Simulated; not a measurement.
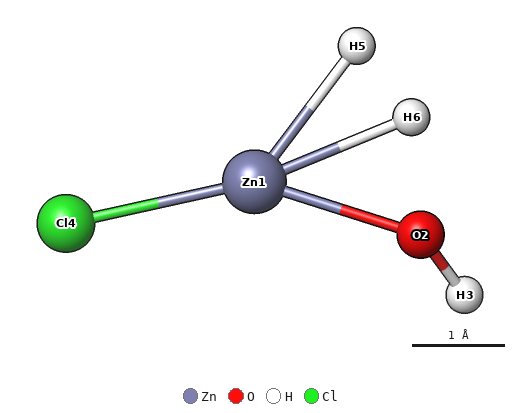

Fig. 1: The structure as given in the input (ball-and-stick view, seen at a tilt; atoms are numbered from 1 in the order of the input). Sticks mark near contacts.

**Molecular dynamics of ZnH₃ClO (part 1 of 3)**

System: ZnH₃ClO.
Method: RKS PBE0/def2-SVP.

It belongs to a series of runs on one base structure; here: dynamics from the highest image of the converged band. Figures and captions count atoms from 1; the log counts them from 0 in places.

Output
```
Engine: dft, aarch64-unknown-linux-gnu
Functional definition: PBE0
  parameter a = 0.25
  parameter kappa = 0.804
  parameter beta = 0.06672455060314922
  exchange = (1 - a)*pbe_x(kappa = kappa, mu = beta*pi^2/3) + a*exact_x
  correlation = pbe_c(beta = beta)
792 factors; integrals over basis functions are off by at most 3.8e-4 eV
mean field evaluation 1: about -63007.4727 eV, gradient 5.6e1 eV
mean field evaluation 2: about -62989.8184 eV, gradient 1.1e2 eV
mean field evaluation 4: about -63012.8686 eV, gradient 6.4e0 eV
mean field evaluation 8: about -63013.0001 eV, gradient 4.8e-2 eV
mean field evaluation 16: about -63013.0001 eV, gradient 1.5e-5 eV
mean field -63013.00013071 eV, -2315.6850430580 hartree, gradient 1.5e-5 eV, S^2 0.000000; 0 other end points of the search recorded, 0 dependent functions left out
the calculation of the forces begins
reference -63013.00016199 eV, -2315.6850442077 hartree; 29, 29 occupied and 49, 49 virtual orbitals, 792 factors
md step     0: t =     0.00 fs  T =   100.0 K  F+E_penalty+E_count = -63013.00013071 eV  E_kin = 0.051704 eV  conserved = -63012.94842671 eV  (26 SCF iters)
these checks for a lower state are left out or cut short: starts, cluster_reference, orbital_swaps, neighbouring_geometries, increment
792 factors; integrals over basis functions are off by at most 4.0e-4 eV
mean field -63012.99744428 eV, -2315.6849443337 hartree, gradient 1.8e-5 eV, S^2 0.000000; 0 other end points of the search recorded, 0 dependent functions left out
the calculation of the forces begins
reference -63012.99747561 eV, -2315.6849454848 hartree; 29, 29 occupied and 49, 49 virtual orbitals, 792 factors
md step     1: t =     0.50 fs  T =    95.0 K  F+E_penalty+E_count = -63012.99744428 eV  E_kin = 0.049116 eV  conserved = -63012.94832859 eV  (31 SCF iters)
[... from here on the SCF iterations and repeated set-up lines of each step are left out, up to the last step ...]
md step     2: t =     1.00 fs  T =    82.4 K  F+E_penalty+E_count = -63012.99076306 eV  E_kin = 0.042627 eV  conserved = -63012.94813617 eV  (25 SCF iters)
md step     3: t =     1.50 fs  T =    67.8 K  F+E_penalty+E_count = -63012.98302074 eV  E_kin = 0.035079 eV  conserved = -63012.94794200 eV  (24 SCF iters)
md step     4: t =     2.00 fs  T =    56.9 K  F+E_penalty+E_count = -63012.97723581 eV  E_kin = 0.029415 eV  conserved = -63012.94782052 eV  (24 SCF iters)
md step     5: t =     2.50 fs  T =    53.2 K  F+E_penalty+E_count = -63012.97531496 eV  E_kin = 0.027504 eV  conserved = -63012.94781130 eV  (25 SCF iters)
md step     6: t =     3.00 fs  T =    57.0 K  F+E_penalty+E_count = -63012.97740355 eV  E_kin = 0.029488 eV  conserved = -63012.94791554 eV  (24 SCF iters)
md step     7: t =     3.50 fs  T =    65.3 K  F+E_penalty+E_count = -63012.98186741 eV  E_kin = 0.033772 eV  conserved = -63012.94809580 eV  (24 SCF iters)
md step     8: t =     4.00 fs  T =    72.8 K  F+E_penalty+E_count = -63012.98590910 eV  E_kin = 0.037630 eV  conserved = -63012.94827926 eV  (24 SCF iters)
md step     9: t =     4.50 fs  T =    74.2 K  F+E_penalty+E_count = -63012.98674071 eV  E_kin = 0.038367 eV  conserved = -63012.94837384 eV  (24 SCF iters)
md step    10: t =     5.00 fs  T =    67.1 K  F+E_penalty+E_count = -63012.98301536 eV  E_kin = 0.034706 eV  conserved = -63012.94830912 eV  (25 SCF iters)
md step    11: t =     5.50 fs  T =    53.7 K  F+E_penalty+E_count = -63012.97586041 eV  E_kin = 0.027767 eV  conserved = -63012.94809343 eV  (24 SCF iters)
md step    12: t =     6.00 fs  T =    40.3 K  F+E_penalty+E_count = -63012.96866981 eV  E_kin = 0.020829 eV  conserved = -63012.94784123 eV  (24 SCF iters)
md step    13: t =     6.50 fs  T =    34.0 K  F+E_penalty+E_count = -63012.96531874 eV  E_kin = 0.017602 eV  conserved = -63012.94771646 eV  (24 SCF iters)
md step    14: t =     7.00 fs  T =    38.5 K  F+E_penalty+E_count = -63012.96770468 eV  E_kin = 0.019896 eV  conserved = -63012.94780827 eV  (24 SCF iters)
md step    15: t =     7.50 fs  T =    51.0 K  F+E_penalty+E_count = -63012.97442903 eV  E_kin = 0.026375 eV  conserved = -63012.94805410 eV  (25 SCF iters)
md step    16: t =     8.00 fs  T =    64.6 K  F+E_penalty+E_count = -63012.98171976 eV  E_kin = 0.033426 eV  conserved = -63012.94829334 eV  (23 SCF iters)
md step    17: t =     8.50 fs  T =    72.4 K  F+E_penalty+E_count = -63012.98582804 eV  E_kin = 0.037434 eV  conserved = -63012.94839415 eV  (24 SCF iters)
md step    18: t =     9.00 fs  T =    71.1 K  F+E_penalty+E_count = -63012.98507055 eV  E_kin = 0.036744 eV  conserved = -63012.94832656 eV  (23 SCF iters)
md step    19: t =     9.50 fs  T =    62.3 K  F+E_penalty+E_count = -63012.98036157 eV  E_kin = 0.032212 eV  conserved = -63012.94815005 eV  (24 SCF iters)
md step    20: t =    10.00 fs  T =    51.1 K  F+E_penalty+E_count = -63012.97436092 eV  E_kin = 0.026404 eV  conserved = -63012.94795682 eV  (24 SCF iters)
md step    21: t =    10.50 fs  T =    43.0 K  F+E_penalty+E_count = -63012.97005393 eV  E_kin = 0.022228 eV  conserved = -63012.94782590 eV  (26 SCF iters)
md step    22: t =    11.00 fs  T =    41.9 K  F+E_penalty+E_count = -63012.96948804 eV  E_kin = 0.021685 eV  conserved = -63012.94780257 eV  (24 SCF iters)
md step    23: t =    11.50 fs  T =    48.6 K  F+E_penalty+E_count = -63012.97303050 eV  E_kin = 0.025137 eV  conserved = -63012.94789364 eV  (24 SCF iters)
md step    24: t =    12.00 fs  T =    60.3 K  F+E_penalty+E_count = -63012.97925484 eV  E_kin = 0.031187 eV  conserved = -63012.94806737 eV  (24 SCF iters)
md step    25: t =    12.50 fs  T =    72.0 K  F+E_penalty+E_count = -63012.98546432 eV  E_kin = 0.037209 eV  conserved = -63012.94825568 eV  (24 SCF iters)
md step    26: t =    13.00 fs  T =    78.2 K  F+E_penalty+E_count = -63012.98879050 eV  E_kin = 0.040423 eV  conserved = -63012.94836777 eV  (32 SCF iters)
md step    27: t =    13.50 fs  T =    76.0 K  F+E_penalty+E_count = -63012.98761348 eV  E_kin = 0.039287 eV  conserved = -63012.94832655 eV  (32 SCF iters)
md step    28: t =    14.00 fs  T =    66.9 K  F+E_penalty+E_count = -63012.98270683 eV  E_kin = 0.034582 eV  conserved = -63012.94812467 eV  (32 SCF iters)
md step    29: t =    14.50 fs  T =    56.9 K  F+E_penalty+E_count = -63012.97727111 eV  E_kin = 0.029411 eV  conserved = -63012.94786006 eV  (24 SCF iters)
md step    30: t =    15.00 fs  T =    53.6 K  F+E_penalty+E_count = -63012.97539072 eV  E_kin = 0.027697 eV  conserved = -63012.94769403 eV  (25 SCF iters)
md step    31: t =    15.50 fs  T =    61.6 K  F+E_penalty+E_count = -63012.97960356 eV  E_kin = 0.031870 eV  conserved = -63012.94773372 eV  (25 SCF iters)
md step    32: t =    16.00 fs  T =    80.0 K  F+E_penalty+E_count = -63012.98931534 eV  E_kin = 0.041374 eV  conserved = -63012.94794087 eV  (25 SCF iters)
md step    33: t =    16.50 fs  T =   102.9 K  F+E_penalty+E_count = -63013.00136468 eV  E_kin = 0.053200 eV  conserved = -63012.94816513 eV  (31 SCF iters)
md step    34: t =    17.00 fs  T =   123.8 K  F+E_penalty+E_count = -63013.01226554 eV  E_kin = 0.064001 eV  conserved = -63012.94826475 eV  (31 SCF iters)
md step    35: t =    17.50 fs  T =   139.6 K  F+E_penalty+E_count = -63013.02037984 eV  E_kin = 0.072185 eV  conserved = -63012.94819450 eV  (32 SCF iters)
md step    36: t =    18.00 fs  T =   152.2 K  F+E_penalty+E_count = -63013.02668774 eV  E_kin = 0.078683 eV  conserved = -63012.94800426 eV  (32 SCF iters)
md step    37: t =    18.50 fs  T =   166.9 K  F+E_penalty+E_count = -63013.03409633 eV  E_kin = 0.086309 eV  conserved = -63012.94778705 eV  (32 SCF iters)
md step    38: t =    19.00 fs  T =   190.3 K  F+E_penalty+E_count = -63013.04602749 eV  E_kin = 0.098396 eV  conserved = -63012.94763149 eV  (32 SCF iters)
md step    39: t =    19.50 fs  T =   227.1 K  F+E_penalty+E_count = -63013.06502633 eV  E_kin = 0.117427 eV  conserved = -63012.94759925 eV  (31 SCF iters)
md step    40: t =    20.00 fs  T =   278.6 K  F+E_penalty+E_count = -63013.09178484 eV  E_kin = 0.144065 eV  conserved = -63012.94771980 eV  (26 SCF iters)
md step    41: t =    20.50 fs  T =   341.8 K  F+E_penalty+E_count = -63013.12470458 eV  E_kin = 0.176717 eV  conserved = -63012.94798783 eV  (31 SCF iters)
md step    42: t =    21.00 fs  T =   409.4 K  F+E_penalty+E_count = -63013.16005154 eV  E_kin = 0.211695 eV  conserved = -63012.94835605 eV  (30 SCF iters)
md step    43: t =    21.50 fs  T =   472.1 K  F+E_penalty+E_count = -63013.19279737 eV  E_kin = 0.244072 eV  conserved = -63012.94872523 eV  (31 SCF iters)
md step    44: t =    22.00 fs  T =   520.8 K  F+E_penalty+E_count = -63013.21823823 eV  E_kin = 0.269291 eV  conserved = -63012.94894750 eV  (29 SCF iters)
md step    45: t =    22.50 fs  T =   551.9 K  F+E_penalty+E_count = -63013.23423943 eV  E_kin = 0.285368 eV  conserved = -63012.94887120 eV  (29 SCF iters)
md step    46: t =    23.00 fs  T =   570.4 K  F+E_penalty+E_count = -63013.24334144 eV  E_kin = 0.294899 eV  conserved = -63012.94844243 eV  (29 SCF iters)
md step    47: t =    23.50 fs  T =   590.6 K  F+E_penalty+E_count = -63013.25319097 eV  E_kin = 0.305363 eV  conserved = -63012.94782814 eV  (29 SCF iters)
md step    48: t =    24.00 fs  T =   631.0 K  F+E_penalty+E_count = -63013.27367109 eV  E_kin = 0.326249 eV  conserved = -63012.94742197 eV  (29 SCF iters)
md step    49: t =    24.50 fs  T =   702.8 K  F+E_penalty+E_count = -63013.31096070 eV  E_kin = 0.363358 eV  conserved = -63012.94760245 eV  (29 SCF iters)
md step    50: t =    25.00 fs  T =   800.3 K  F+E_penalty+E_count = -63013.36217190 eV  E_kin = 0.413793 eV  conserved = -63012.94837849 eV  (29 SCF iters)
md step    51: t =    25.50 fs  T =   901.6 K  F+E_penalty+E_count = -63013.41547922 eV  E_kin = 0.466162 eV  conserved = -63012.94931714 eV  (29 SCF iters)
md step    52: t =    26.00 fs  T =   979.9 K  F+E_penalty+E_count = -63013.45656280 eV  E_kin = 0.506672 eV  conserved = -63012.94989119 eV  (29 SCF iters)
md step    53: t =    26.50 fs  T =  1018.5 K  F+E_penalty+E_count = -63013.47645275 eV  E_kin = 0.526590 eV  conserved = -63012.94986307 eV  (29 SCF iters)
md step    54: t =    27.00 fs  T =  1017.2 K  F+E_penalty+E_count = -63013.47528216 eV  E_kin = 0.525935 eV  conserved = -63012.94934681 eV  (29 SCF iters)
md step    55: t =    27.50 fs  T =   990.6 K  F+E_penalty+E_count = -63013.46080811 eV  E_kin = 0.512181 eV  conserved = -63012.94862753 eV  (29 SCF iters)
md step    56: t =    28.00 fs  T =   959.7 K  F+E_penalty+E_count = -63013.44415811 eV  E_kin = 0.496180 eV  conserved = -63012.94797821 eV  (29 SCF iters)
md step    57: t =    28.50 fs  T =   943.8 K  F+E_penalty+E_count = -63013.43554817 eV  E_kin = 0.487969 eV  conserved = -63012.94757881 eV  (30 SCF iters)
md step    58: t =    29.00 fs  T =   955.1 K  F+E_penalty+E_count = -63013.44132673 eV  E_kin = 0.493810 eV  conserved = -63012.94751682 eV  (25 SCF iters)
md step    59: t =    29.50 fs  T =   995.5 K  F+E_penalty+E_count = -63013.46252127 eV  E_kin = 0.514723 eV  conserved = -63012.94779797 eV  (29 SCF iters)
md step    60: t =    30.00 fs  T =  1056.7 K  F+E_penalty+E_count = -63013.49472987 eV  E_kin = 0.546375 eV  conserved = -63012.94835537 eV  (30 SCF iters)
md step    61: t =    30.50 fs  T =  1122.3 K  F+E_penalty+E_count = -63013.52928553 eV  E_kin = 0.580251 eV  conserved = -63012.94903490 eV  (30 SCF iters)
md step    62: t =    31.00 fs  T =  1172.5 K  F+E_penalty+E_count = -63013.55584145 eV  E_kin = 0.606254 eV  conserved = -63012.94958708 eV  (30 SCF iters)
md step    63: t =    31.50 fs  T =  1192.7 K  F+E_penalty+E_count = -63013.56639322 eV  E_kin = 0.616689 eV  conserved = -63012.94970422 eV  (29 SCF iters)
md step    64: t =    32.00 fs  T =  1181.3 K  F+E_penalty+E_count = -63013.55995973 eV  E_kin = 0.610787 eV  conserved = -63012.94917286 eV  (29 SCF iters)
md step    65: t =    32.50 fs  T =  1155.3 K  F+E_penalty+E_count = -63013.54546669 eV  E_kin = 0.597329 eV  conserved = -63012.94813793 eV  (29 SCF iters)
md step    66: t =    33.00 fs  T =  1144.5 K  F+E_penalty+E_count = -63013.53899493 eV  E_kin = 0.591745 eV  conserved = -63012.94725022 eV  (29 SCF iters)
md step    67: t =    33.50 fs  T =  1173.1 K  F+E_penalty+E_count = -63013.55383698 eV  E_kin = 0.606564 eV  conserved = -63012.94727328 eV  (29 SCF iters)
md step    68: t =    34.00 fs  T =  1240.1 K  F+E_penalty+E_count = -63013.58948654 eV  E_kin = 0.641184 eV  conserved = -63012.94830240 eV  (29 SCF iters)
md step    69: t =    34.50 fs  T =  1316.8 K  F+E_penalty+E_count = -63013.63042340 eV  E_kin = 0.680840 eV  conserved = -63012.94958313 eV  (29 SCF iters)
md step    70: t =    35.00 fs  T =  1366.9 K  F+E_penalty+E_count = -63013.65701880 eV  E_kin = 0.706755 eV  conserved = -63012.95026427 eV  (30 SCF iters)
md step    71: t =    35.50 fs  T =  1369.5 K  F+E_penalty+E_count = -63013.65817901 eV  E_kin = 0.708091 eV  conserved = -63012.95008843 eV  (30 SCF iters)
md step    72: t =    36.00 fs  T =  1327.6 K  F+E_penalty+E_count = -63013.63574065 eV  E_kin = 0.686397 eV  conserved = -63012.94934414 eV  (30 SCF iters)
md step    73: t =    36.50 fs  T =  1261.3 K  F+E_penalty+E_count = -63013.60061856 eV  E_kin = 0.652151 eV  conserved = -63012.94846791 eV  (29 SCF iters)
md step    74: t =    37.00 fs  T =  1196.1 K  F+E_penalty+E_count = -63013.56622983 eV  E_kin = 0.618447 eV  conserved = -63012.94778319 eV  (29 SCF iters)
md step    75: t =    37.50 fs  T =  1152.4 K  F+E_penalty+E_count = -63013.54329027 eV  E_kin = 0.595839 eV  conserved = -63012.94745105 eV  (29 SCF iters)
md step    76: t =    38.00 fs  T =  1140.2 K  F+E_penalty+E_count = -63013.53703878 eV  E_kin = 0.589523 eV  conserved = -63012.94751557 eV  (25 SCF iters)
md step    77: t =    38.50 fs  T =  1157.5 K  F+E_penalty+E_count = -63013.54641096 eV  E_kin = 0.598471 eV  conserved = -63012.94794029 eV  (29 SCF iters)
md step    78: t =    39.00 fs  T =  1191.4 K  F+E_penalty+E_count = -63013.56461936 eV  E_kin = 0.615999 eV  conserved = -63012.94862011 eV  (29 SCF iters)
md step    79: t =    39.50 fs  T =  1221.7 K  F+E_penalty+E_count = -63013.58102025 eV  E_kin = 0.631671 eV  conserved = -63012.94934880 eV  (29 SCF iters)
md step    80: t =    40.00 fs  T =  1227.7 K  F+E_penalty+E_count = -63013.58459166 eV  E_kin = 0.634790 eV  conserved = -63012.94980120 eV  (29 SCF iters)
md step    81: t =    40.50 fs  T =  1198.2 K  F+E_penalty+E_count = -63013.56911889 eV  E_kin = 0.619517 eV  conserved = -63012.94960207 eV  (30 SCF iters)
md step    82: t =    41.00 fs  T =  1141.3 K  F+E_penalty+E_count = -63013.53871451 eV  E_kin = 0.590116 eV  conserved = -63012.94859853 eV  (30 SCF iters)
md step    83: t =    41.50 fs  T =  1087.3 K  F+E_penalty+E_count = -63013.50943574 eV  E_kin = 0.562188 eV  conserved = -63012.94724749 eV  (29 SCF iters)
md step    84: t =    42.00 fs  T =  1073.9 K  F+E_penalty+E_count = -63013.50179147 eV  E_kin = 0.555226 eV  conserved = -63012.94656498 eV  (29 SCF iters)
md step    85: t =    42.50 fs  T =  1119.0 K  F+E_penalty+E_count = -63013.52580472 eV  E_kin = 0.578583 eV  conserved = -63012.94722135 eV  (29 SCF iters)
md step    86: t =    43.00 fs  T =  1204.7 K  F+E_penalty+E_count = -63013.57161307 eV  E_kin = 0.622885 eV  conserved = -63012.94872856 eV  (29 SCF iters)
md step    87: t =    43.50 fs  T =  1289.2 K  F+E_penalty+E_count = -63013.61650279 eV  E_kin = 0.666550 eV  conserved = -63012.94995286 eV  (29 SCF iters)
md step    88: t =    44.00 fs  T =  1336.7 K  F+E_penalty+E_count = -63013.64135774 eV  E_kin = 0.691128 eV  conserved = -63012.95023003 eV  (29 SCF iters)
md step    89: t =    44.50 fs  T =  1337.0 K  F+E_penalty+E_count = -63013.64098871 eV  E_kin = 0.691308 eV  conserved = -63012.94968084 eV  (30 SCF iters)
md step    90: t =    45.00 fs  T =  1304.1 K  F+E_penalty+E_count = -63013.62306681 eV  E_kin = 0.674278 eV  conserved = -63012.94878871 eV  (30 SCF iters)
md step    91: t =    45.50 fs  T =  1263.2 K  F+E_penalty+E_count = -63013.60110763 eV  E_kin = 0.653126 eV  conserved = -63012.94798205 eV  (29 SCF iters)
md step    92: t =    46.00 fs  T =  1238.2 K  F+E_penalty+E_count = -63013.58772517 eV  E_kin = 0.640219 eV  conserved = -63012.94750637 eV  (29 SCF iters)
md step    93: t =    46.50 fs  T =  1243.8 K  F+E_penalty+E_count = -63013.59052467 eV  E_kin = 0.643072 eV  conserved = -63012.94745218 eV  (29 SCF iters)
md step    94: t =    47.00 fs  T =  1281.6 K  F+E_penalty+E_count = -63013.61043405 eV  E_kin = 0.662617 eV  conserved = -63012.94781670 eV  (25 SCF iters)
md step    95: t =    47.50 fs  T =  1340.7 K  F+E_penalty+E_count = -63013.64169988 eV  E_kin = 0.693178 eV  conserved = -63012.94852185 eV  (30 SCF iters)
md step    96: t =    48.00 fs  T =  1400.0 K  F+E_penalty+E_count = -63013.67326396 eV  E_kin = 0.723874 eV  conserved = -63012.94939016 eV  (29 SCF iters)
md step    97: t =    48.50 fs  T =  1434.6 K  F+E_penalty+E_count = -63013.69182867 eV  E_kin = 0.741725 eV  conserved = -63012.95010370 eV  (29 SCF iters)
md step    98: t =    49.00 fs  T =  1425.1 K  F+E_penalty+E_count = -63013.68705146 eV  E_kin = 0.736824 eV  conserved = -63012.95022792 eV  (30 SCF iters)
md step    99: t =    49.50 fs  T =  1370.8 K  F+E_penalty+E_count = -63013.65818349 eV  E_kin = 0.708753 eV  conserved = -63012.94943099 eV  (30 SCF iters)
md step   100: t =    50.00 fs  T =  1297.1 K  F+E_penalty+E_count = -63013.61855784 eV  E_kin = 0.670643 eV  conserved = -63012.94791475 eV  (29 SCF iters)
md step   101: t =    50.50 fs  T =  1247.7 K  F+E_penalty+E_count = -63013.59173745 eV  E_kin = 0.645107 eV  conserved = -63012.94663032 eV  (29 SCF iters)
md step   102: t =    51.00 fs  T =  1258.1 K  F+E_penalty+E_count = -63013.59708706 eV  E_kin = 0.650470 eV  conserved = -63012.94661754 eV  (24 SCF iters)
md step   103: t =    51.50 fs  T =  1328.5 K  F+E_penalty+E_count = -63013.63478442 eV  E_kin = 0.686891 eV  conserved = -63012.94789374 eV  (30 SCF iters)
md step   104: t =    52.00 fs  T =  1423.8 K  F+E_penalty+E_count = -63013.68558896 eV  E_kin = 0.736178 eV  conserved = -63012.94941074 eV  (29 SCF iters)
md step   105: t =    52.50 fs  T =  1500.4 K  F+E_penalty+E_count = -63013.72592650 eV  E_kin = 0.775752 eV  conserved = -63012.95017464 eV  (29 SCF iters)
md step   106: t =    53.00 fs  T =  1533.6 K  F+E_penalty+E_count = -63013.74289645 eV  E_kin = 0.792910 eV  conserved = -63012.94998660 eV  (29 SCF iters)
md step   107: t =    53.50 fs  T =  1525.8 K  F+E_penalty+E_count = -63013.73811038 eV  E_kin = 0.788879 eV  conserved = -63012.94923089 eV  (29 SCF iters)
md step   108: t =    54.00 fs  T =  1497.2 K  F+E_penalty+E_count = -63013.72248466 eV  E_kin = 0.774099 eV  conserved = -63012.94838521 eV  (29 SCF iters)
md step   109: t =    54.50 fs  T =  1472.2 K  F+E_penalty+E_count = -63013.70894188 eV  E_kin = 0.761168 eV  conserved = -63012.94777359 eV  (29 SCF iters)
md step   110: t =    55.00 fs  T =  1469.0 K  F+E_penalty+E_count = -63013.70709088 eV  E_kin = 0.759542 eV  conserved = -63012.94754856 eV  (29 SCF iters)
md step   111: t =    55.50 fs  T =  1494.6 K  F+E_penalty+E_count = -63013.72052521 eV  E_kin = 0.772775 eV  conserved = -63012.94775001 eV  (29 SCF iters)
md step   112: t =    56.00 fs  T =  1542.8 K  F+E_penalty+E_count = -63013.74605260 eV  E_kin = 0.797712 eV  conserved = -63012.94834062 eV  (25 SCF iters)
```

Run time: a run of the PBE0/def2-SVP dynamics calculation behind this (6 atoms in its input) took 9.3 min of wall time on one thread of Arm Neoverse V2, with a peak memory of 0.18 GiB. Launch command: `dft run input.yaml --threads 1 --pin off --max-ram 2048MiB --backend cpu --events-out ev --progress --plain --runs-dir out`. The host was shared, so the time is rough. The program was a development build.
